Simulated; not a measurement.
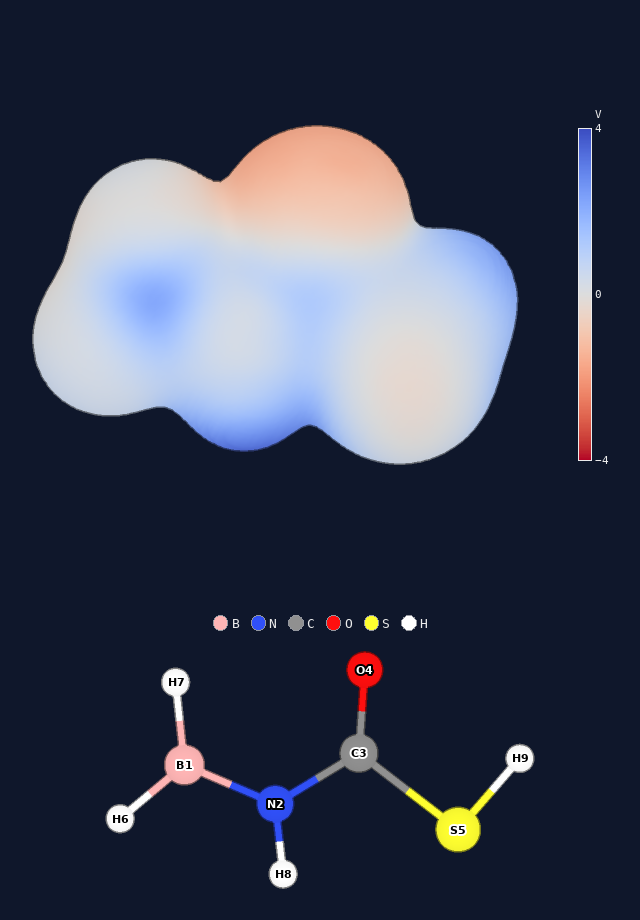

CH$_{4}$BNOS (SMILES BNC(=O)S). The electrostatic potential painted on the density surface at 0.004 e/bohr³, seen at a tilt; red is negative and blue positive. The bare structure is drawn below in the same view.

Geometry: PBE0-D4/def2-TZVP.

Level of theory: RKS PBE0-D4/def2-TZVPP.

```tsv
atom	x (Å)	y (Å)	z (Å)
B	0.0972	-0.3403	-1.6826
N	-0.3491	-0.3560	-0.3441
C	0.2347	0.3375	0.7128
O	1.1913	1.0458	0.6222
S	-0.6356	0.0341	2.2477
H	-0.5226	-0.9955	-2.4637
H	1.0486	0.3074	-1.9737
H	-1.1569	-0.9064	-0.0912
H	0.1809	0.8271	2.9555
```

Which sites attract a positive test charge, and which a negative one?

Answer. A positive charge is drawn to the negative regions and a negative charge to the positive ones. The most negative region (about −1.6 V, or −37 kcal/mol for a unit charge) lies over O4, the most positive (about +3.3 V, or +76 kcal/mol for a unit charge) over H8. O4 is a likely acceptor of a hydrogen bond.

The PBE0-D4/def2-TZVPP single point behind this (9 atoms in its input) took 2.2 s (wall time) on 2 threads of Intel Xeon Platinum 8559C. The command was `dft run in.yaml --threads 2 --pin off --events-out ev --progress --plain --max-ram 4352MiB`. The host was shared with other jobs. The program was a development build.
